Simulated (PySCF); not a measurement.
# Li···CH3O: magnetic exchange

What do calculations give for the magnetic exchange of Li···CH3O?

Computed with PySCF 2.14.0 and routines of our own; the level stands in each step. Atoms count from 0.

## (1) The starting structure

6 atoms, charge 0, high-spin multiplicity 3; geometry from: GFN2-xTB fragments, placed rigidly.

The system (radical pair): Li···CH3O. The radical centres are 2.82 Å apart, edge to face; the spin sites are atom 0 (1 unpaired) and atoms 1, 2, 3, 4, 5 (1 unpaired).

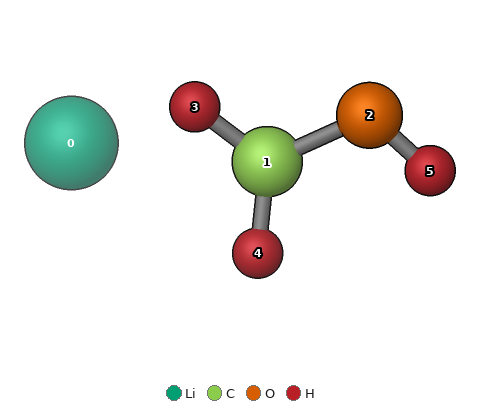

The starting geometry (lithium teal, carbon green, oxygen orange, hydrogen red); sticks join atoms by distance alone.

## (2) Magnetic exchange: CASSCF and SC-NEVPT2/def2-TZVP (2,2)

The job: settings as JSON, then the geometry in Å.

```
{"job": {"kind": "cas", "basis": "def2-TZVP", "active": "magnetic", "zfs": true}, "charge": 0, "high_spin_multiplicity": 3, "spin_sites": [[[0], 1], [[1, 2, 3, 4, 5], 1]]}
Li    -1.253800     0.010300    -2.408000
C      0.146200     0.010300     0.040000
O      0.296800    -0.542700     1.278700
H      0.279200    -0.681800    -0.766100
H      0.295400     1.064500    -0.099800
H      0.236200     0.139400     1.955200
```

Level: CASSCF and SC-NEVPT2/def2-TZVP spin states, gas phase.

Started as:

```sh
$ OMP_NUM_THREADS=1 python exch_run.py task.json out
```

The driver reads the jobs from task.json and runs them one after another.

Output:

```text
start orbitals: natural orbitals of the high-spin HF determinant (converged)
active space: 2 electrons in 2 orbitals, 9 closed; orbitals optimised for multiplicities 3 1
macro   0  E = -121.8866353901  dE =  0.000e+00  |g| = 3.194e-02
macro   1  E = -121.8869555557  dE = -3.202e-04  |g| = 1.117e-02
macro   2  E = -121.8870257083  dE = -7.015e-05  |g| = 5.382e-03
macro   3  E = -121.8870434658  dE = -1.776e-05  |g| = 3.670e-03
macro   4  E = -121.8870556896  dE = -1.222e-05  |g| = 2.594e-03
macro   5  E = -121.8870595436  dE = -3.854e-06  |g| = 1.761e-03
macro   6  E = -121.8870608351  dE = -1.292e-06  |g| = 1.123e-03
macro   7  E = -121.8870610941  dE = -2.589e-07  |g| = 4.594e-04
macro   8  E = -121.8870611589  dE = -6.488e-08  |g| = 1.617e-04
CASSCF converged, mean energy = -121.8870611589
2S+1 = 3  root 0  E(CAS) = -121.88584741  E(NEVPT2) = -122.30695048  occupations 1.000 1.000
2S+1 = 1  root 0  E(CAS) = -121.88827490  E(NEVPT2) = -122.31058098  occupations 1.301 0.699
2S+1 = 1  root 1  E(CAS) = -121.70246778  E(NEVPT2) = -122.31182018  occupations 1.994 0.006
2S+1 = 1  root 2  E(CAS) = -121.60972908  E(NEVPT2) = -122.12778804  occupations 1.998 0.002
D(spin-spin) = -0.0422 cm-1, E/D = 0.101
D(spin-orbit) = -0.0043 cm-1, D(total) = -0.0401 cm-1, E/D = 0.058
```

Run time: 2.6 s. Hardware: 1 thread of Arm Neoverse N1, shared host; peak memory 0.22 GiB.

J and the spin gap of this run are not to be taken as properties: root 1 of multiplicity 1 falls 1 kcal/mol below the states compared once NEVPT2 is added, so the orbitals were not made for the lowest state.

Mulliken spin populations of the high-spin state:

```
atom  value (e)
 Li0       1.03
  C1       0.89
  O2       0.06
  H3       0.01
  H4       0.01
  H5       0.00
```

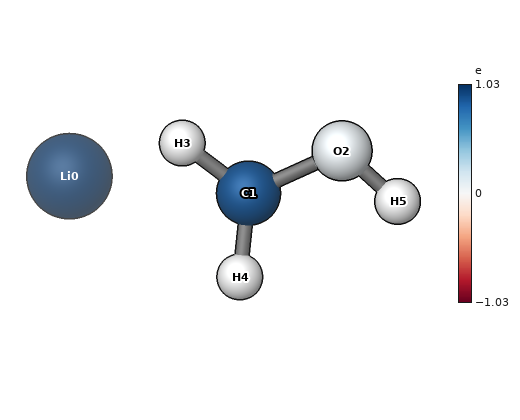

Mulliken spin populations of the high-spin state, as colours on the atoms.

The fields below are evaluated on a grid from the run's orbitals.

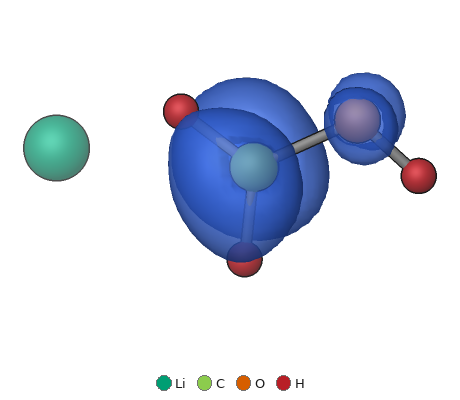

Spin density at ±0.04 e/Å³ (alpha excess blue, beta excess red).

## (3) Magnetic exchange: HF/def2-TZVP

The job: settings as JSON, then the geometry in Å.

```
{"job": {"kind": "bs", "xc": "HF", "basis": "def2-TZVP", "rks": true}, "charge": 0, "high_spin_multiplicity": 3, "spin_sites": [[[0], 1], [[1, 2, 3, 4, 5], 1]]}
Li    -1.253800     0.010300    -2.408000
C      0.146200     0.010300     0.040000
O      0.296800    -0.542700     1.278700
H      0.279200    -0.681800    -0.766100
H      0.295400     1.064500    -0.099800
H      0.236200     0.139400     1.955200
```

With the program's defaults for keys left out, this is: HF/def2-TZVP high-spin, broken-symmetry and restricted single points, gas phase.

Output:

```text
high-spin state, multiplicity 3
final grid: 49384 points
cycle   1  E = -121.8335540610  dE =  1.139e-01  |g| = 3.189e-01  |ddm| = 1.344e+00
cycle   2  E = -121.8773278637  dE = -4.377e-02  |g| = 1.668e-01  |ddm| = 3.526e-01
cycle   3  E = -121.8884222144  dE = -1.109e-02  |g| = 4.465e-02  |ddm| = 1.125e-01
cycle   4  E = -121.8902892055  dE = -1.867e-03  |g| = 1.560e-02  |ddm| = 9.430e-02
cycle   5  E = -121.8907401396  dE = -4.509e-04  |g| = 7.916e-03  |ddm| = 5.399e-02
cycle   6  E = -121.8908948765  dE = -1.547e-04  |g| = 3.345e-03  |ddm| = 3.783e-02
cycle   7  E = -121.8909214851  dE = -2.661e-05  |g| = 1.320e-03  |ddm| = 1.579e-02
cycle   8  E = -121.8909251504  dE = -3.665e-06  |g| = 4.832e-04  |ddm| = 4.682e-03
cycle   9  E = -121.8909256987  dE = -5.483e-07  |g| = 1.460e-04  |ddm| = 2.139e-03
cycle  10  E = -121.8909257584  dE = -5.972e-08  |g| = 5.908e-05  |ddm| = 6.729e-04
cycle  11  E = -121.8909257708  dE = -1.238e-08  |g| = 2.096e-05  |ddm| = 2.965e-04
cycle  12  E = -121.8909257726  dE = -1.793e-09  |g| = 7.393e-06  |ddm| = 1.291e-04
converged SCF energy = -121.8909257726

broken-symmetry state, M_S = 0, start: spins of the second site flipped
final grid: 49384 points
cycle   1  E = -121.8903132632  dE = -5.692e-03  |g| = 2.783e-02  |ddm| = 8.298e-02
cycle   2  E = -121.8912470820  dE = -9.338e-04  |g| = 1.308e-02  |ddm| = 4.124e-02
cycle   3  E = -121.8915727582  dE = -3.257e-04  |g| = 4.666e-03  |ddm| = 3.947e-02
cycle   4  E = -121.8916289009  dE = -5.614e-05  |g| = 1.991e-03  |ddm| = 1.863e-02
cycle   5  E = -121.8916406899  dE = -1.179e-05  |g| = 7.406e-04  |ddm| = 8.309e-03
cycle   6  E = -121.8916439203  dE = -3.230e-06  |g| = 3.002e-04  |ddm| = 5.441e-03
cycle   7  E = -121.8916446491  dE = -7.288e-07  |g| = 1.377e-04  |ddm| = 2.709e-03
cycle   8  E = -121.8916447993  dE = -1.502e-07  |g| = 7.851e-05  |ddm| = 1.111e-03
cycle   9  E = -121.8916448403  dE = -4.103e-08  |g| = 2.408e-05  |ddm| = 7.081e-04
cycle  10  E = -121.8916448441  dE = -3.740e-09  |g| = 7.723e-06  |ddm| = 2.303e-04
converged SCF energy = -121.8916448441

<S^2> high spin = 2.0122, broken symmetry = 0.9894
E(HS) - E(BS) = 157.82 cm-1
J_noodleman = -157.82 cm-1
J_unprojected = -78.91 cm-1
J_yamaguchi = -154.31 cm-1

restricted closed-shell singlet
final grid: 49384 points
cycle   1  E = -121.6827365559  dE =  3.004e-02  |g| = 6.564e-01  |ddm| = 1.478e+00
cycle   2  E = -121.7153089406  dE = -3.257e-02  |g| = 6.506e-01  |ddm| = 1.128e+00
cycle   3  E = -121.8257489399  dE = -1.104e-01  |g| = 5.602e-02  |ddm| = 4.774e-01
cycle   4  E = -121.8281753328  dE = -2.426e-03  |g| = 2.364e-02  |ddm| = 1.338e-01
cycle   5  E = -121.8288436831  dE = -6.684e-04  |g| = 1.033e-02  |ddm| = 1.014e-01
cycle   6  E = -121.8289676783  dE = -1.240e-04  |g| = 3.302e-03  |ddm| = 5.246e-02
cycle   7  E = -121.8289968900  dE = -2.921e-05  |g| = 1.325e-03  |ddm| = 3.099e-02
cycle   8  E = -121.8290020697  dE = -5.180e-06  |g| = 7.035e-04  |ddm| = 1.188e-02
cycle   9  E = -121.8290028772  dE = -8.076e-07  |g| = 2.872e-04  |ddm| = 4.407e-03
cycle  10  E = -121.8290029689  dE = -9.161e-08  |g| = 4.960e-05  |ddm| = 1.537e-03
cycle  11  E = -121.8290029717  dE = -2.866e-09  |g| = 1.578e-05  |ddm| = 4.045e-04
converged SCF energy = -121.8290029717
```

Wall time 1.3 s (1 thread of Arm Neoverse N1, shared host); peak memory 0.23 GiB.

Key values:

```
                                                                           quantity          value
                                                                      J (Yamaguchi)      -154 cm⁻¹
                                                      low less high spin, projected  -0.9 kcal/mol
closed shell less high spin (no spin gap: the broken-symmetry state lies far lower)  38.9 kcal/mol
```

## (4) Magnetic exchange: BHandHLYP/def2-TZVP

The job: settings as JSON, then the geometry in Å.

```
{"job": {"kind": "bs", "xc": "BHandHLYP", "grid": 1, "basis": "def2-TZVP", "rks": true}, "charge": 0, "high_spin_multiplicity": 3, "spin_sites": [[[0], 1], [[1, 2, 3, 4, 5], 1]]}
Li    -1.253800     0.010300    -2.408000
C      0.146200     0.010300     0.040000
O      0.296800    -0.542700     1.278700
H      0.279200    -0.681800    -0.766100
H      0.295400     1.064500    -0.099800
H      0.236200     0.139400     1.955200
```

With the program's defaults for keys left out, this is: BHandHLYP/def2-TZVP high-spin, broken-symmetry and restricted single points, gas phase.

Output:

```text
high-spin state, multiplicity 3
final grid: 22864 points
cycle   1  E = -122.5250164570  dE = -7.441e-03  |g| = 3.028e-02  |ddm| = 1.318e-01
cycle   2  E = -122.5254602013  dE = -4.437e-04  |g| = 1.921e-02  |ddm| = 4.613e-02
cycle   3  E = -122.5256688998  dE = -2.087e-04  |g| = 4.719e-03  |ddm| = 1.608e-02
cycle   4  E = -122.5257074784  dE = -3.858e-05  |g| = 1.661e-03  |ddm| = 1.245e-02
cycle   5  E = -122.5257123869  dE = -4.908e-06  |g| = 1.218e-03  |ddm| = 4.245e-03
cycle   6  E = -122.5257134016  dE = -1.015e-06  |g| = 3.387e-04  |ddm| = 1.898e-03
cycle   7  E = -122.5257134935  dE = -9.197e-08  |g| = 7.028e-05  |ddm| = 5.919e-04
cycle   8  E = -122.5257135037  dE = -1.013e-08  |g| = 2.059e-05  |ddm| = 3.207e-04
cycle   9  E = -122.5257135046  dE = -9.009e-10  |g| = 6.099e-06  |ddm| = 9.457e-05
converged SCF energy = -122.5257135046

broken-symmetry state, M_S = 0, start: spins of the second site flipped
final grid: 22864 points
cycle   1  E = -122.5280425783  dE = -5.355e-03  |g| = 1.621e-02  |ddm| = 1.299e-01
cycle   2  E = -122.5290095315  dE = -9.670e-04  |g| = 7.333e-03  |ddm| = 7.561e-02
cycle   3  E = -122.5293414537  dE = -3.319e-04  |g| = 3.585e-03  |ddm| = 5.691e-02
cycle   4  E = -122.5294097986  dE = -6.834e-05  |g| = 2.439e-03  |ddm| = 2.410e-02
cycle   5  E = -122.5294422944  dE = -3.250e-05  |g| = 7.376e-04  |ddm| = 2.417e-02
cycle   6  E = -122.5294439222  dE = -1.628e-06  |g| = 3.998e-04  |ddm| = 3.724e-03
cycle   7  E = -122.5294444761  dE = -5.540e-07  |g| = 1.142e-04  |ddm| = 2.669e-03
cycle   8  E = -122.5294445162  dE = -4.009e-08  |g| = 2.867e-05  |ddm| = 7.369e-04
cycle   9  E = -122.5294445187  dE = -2.448e-09  |g| = 7.204e-06  |ddm| = 1.629e-04
converged SCF energy = -122.5294445187

<S^2> high spin = 2.0060, broken symmetry = 0.9079
E(HS) - E(BS) = 818.86 cm-1
J_noodleman = -818.86 cm-1
J_unprojected = -409.43 cm-1
J_yamaguchi = -745.74 cm-1

restricted closed-shell singlet
final grid: 22864 points
cycle   1  E = -121.9384678428  dE =  4.545e-01  |g| = 1.069e+00  |ddm| = 1.964e+00
cycle   2  E = -121.6921548718  dE =  2.463e-01  |g| = 1.772e+00  |ddm| = 2.202e+00
cycle   3  E = -122.3819670054  dE = -6.898e-01  |g| = 5.287e-01  |ddm| = 9.080e-01
cycle   4  E = -122.5000679805  dE = -1.181e-01  |g| = 5.766e-02  |ddm| = 7.371e-01
cycle   5  E = -122.5018886136  dE = -1.821e-03  |g| = 1.066e-01  |ddm| = 3.761e-01
cycle   6  E = -122.5042780214  dE = -2.389e-03  |g| = 6.766e-02  |ddm| = 4.995e-02
cycle   7  E = -122.5052001385  dE = -9.221e-04  |g| = 4.391e-02  |ddm| = 3.663e-02
cycle   8  E = -122.5059329273  dE = -7.328e-04  |g| = 1.645e-03  |ddm| = 6.610e-02
cycle   9  E = -122.5059359719  dE = -3.045e-06  |g| = 1.382e-03  |ddm| = 9.101e-03
cycle  10  E = -122.5059370001  dE = -1.028e-06  |g| = 3.738e-04  |ddm| = 4.416e-03
cycle  11  E = -122.5059370704  dE = -7.038e-08  |g| = 1.242e-04  |ddm| = 1.207e-03
cycle  12  E = -122.5059370773  dE = -6.910e-09  |g| = 2.409e-05  |ddm| = 3.086e-04
converged SCF energy = -122.5059370773
```

Run time: 5.5 s. Hardware: 1 thread of Arm Neoverse N1, shared host; peak memory 0.27 GiB.

Key values:

```
                                                                           quantity          value
                                                                      J (Yamaguchi)      -746 cm⁻¹
                                                      low less high spin, projected  -4.3 kcal/mol
closed shell less high spin (no spin gap: the broken-symmetry state lies far lower)  12.4 kcal/mol
```

(Continued in part 2 of 2.)
